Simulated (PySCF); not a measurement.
C₇H₈NOP (SMILES CC(C)c1occ(C#N)p1)

```csv
atom,x (Å),y (Å),z (Å)
C,-2.0383,0.7444,0.9200
C,-1.2633,0.2942,-0.3107
C,-1.7674,-1.0487,-0.8451
C,0.2063,0.2379,-0.0411
O,0.9659,-0.0363,-1.1237
C,2.2677,-0.0956,-0.8443
C,2.5766,0.1270,0.4664
C,3.8989,0.1114,0.9798
N,4.9729,0.0995,1.4185
P,1.0822,0.4417,1.4214
H,-1.9232,0.0220,1.7444
H,-1.6960,1.7268,1.2786
H,-3.1107,0.8205,0.6895
H,-1.4015,1.0493,-1.1080
H,-1.6553,-1.8338,-0.0810
H,-2.8323,-0.9791,-1.1128
H,-1.2080,-1.3582,-1.7393
H,2.9205,-0.3121,-1.6887
```

Geometry: PBE0-D3(BJ)/def2-SVP.

All numbers below come from CAM-B3LYP/def2-SVPD, SCF density, gas phase (PySCF 2.14.0).

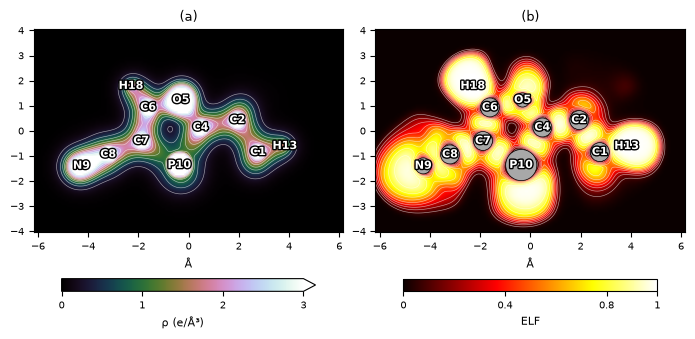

Figure 1. (a) total electron density; (b) ELF on the plane of atoms C2, C4 and O5. Grey discs cover the atomic cores in the ELF map.

What does the map show?

- Atoms in the plane: C, O, N, P and H.
- C–N (1.16 Å): ρ at the midpoint is about 3.5 e/Å³; the ELF peaks at about 0.85 between the atoms: a short, multiple covalent bond.
- C–O (1.33 Å): ρ at the midpoint is about 2.5 e/Å³; the ELF peaks at about 0.90 between the atoms, as expected for a shared but strongly polarised pair.
- C–C (1.36 Å): the density is about 2.2 e/Å³ at the midpoint; the ELF peaks at about 0.95 between the atoms, as expected for localised, covalent bonding.
- C–P (1.72 Å): ρ is about 1.3 e/Å³ halfway; the ELF peaks at about 0.95 between the atoms (localised, covalent bonding).
- C–H (1.09 Å): ρ at the midpoint is about 2.1 e/Å³; the ELF climbs to about 1 towards the hydrogen, as it does in any bond to H (an ordinary covalent bond to hydrogen).
- The ELF also peaks beside P10, N9 and O5, away from the bonds: lone-pair regions.

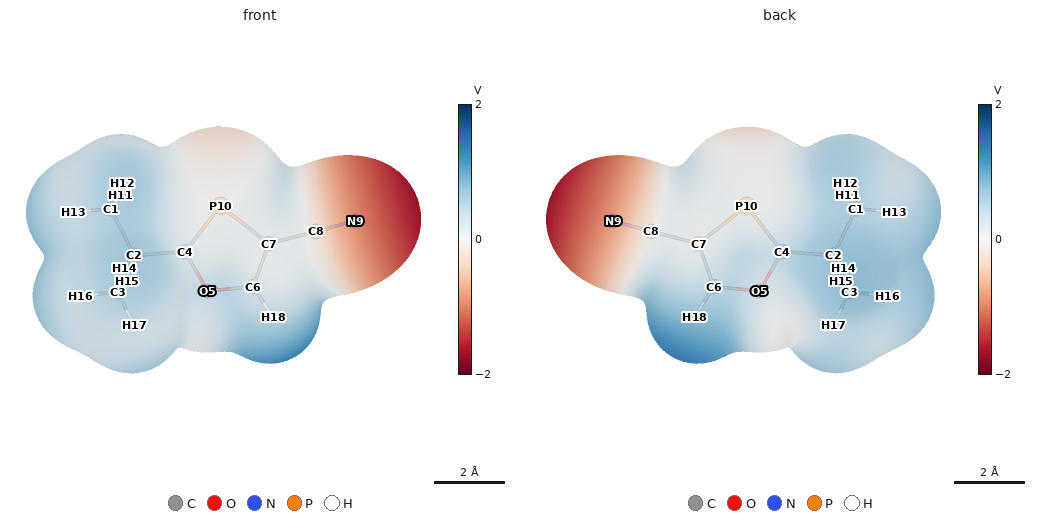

Figure 2. The electrostatic potential painted on the density surface at 0.001 e/bohr³, seen from the front and from behind; red is negative and blue positive.

Describe the electrostatic potential map.

The most negative region (about −1.7 V) lies over N9, the most positive (about +1.3 V) over H18. N9 is a likely acceptor of a hydrogen bond.

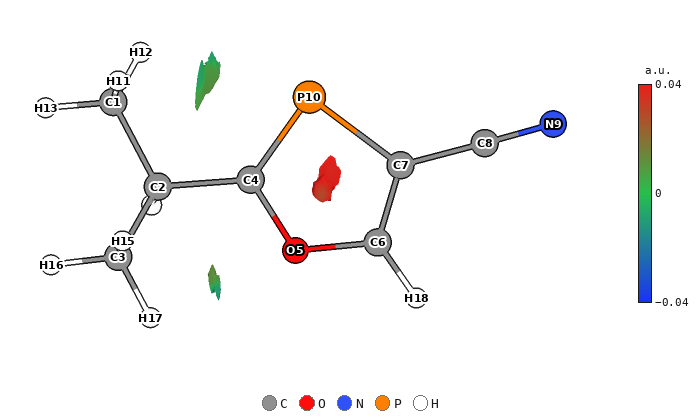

Figure 3. Non-covalent interaction (NCI) plot: the surface where the reduced density gradient is 0.5, for densities under 0.05 a.u., coloured by sign(λ₂)ρ; seen across its widest extent.

Which non-covalent interactions does the plot reveal?

- Between H12 and C1 on one side and P10 and C4 on the other: a weak contact (green)
- Near H17, O5 and C3: mostly steric crowding (olive to red)
- Inside the ring or cage of C4, O5, C6, C7 and P10: steric crowding (red)

Cost: the TDDFT CAM-B3LYP/def2-SVPD run behind this (18 atoms in its input) needed 7.2 min of wall time on one thread of Arm Neoverse V1, with a peak memory of 1.4 GiB. The host was shared, so the time is rough.
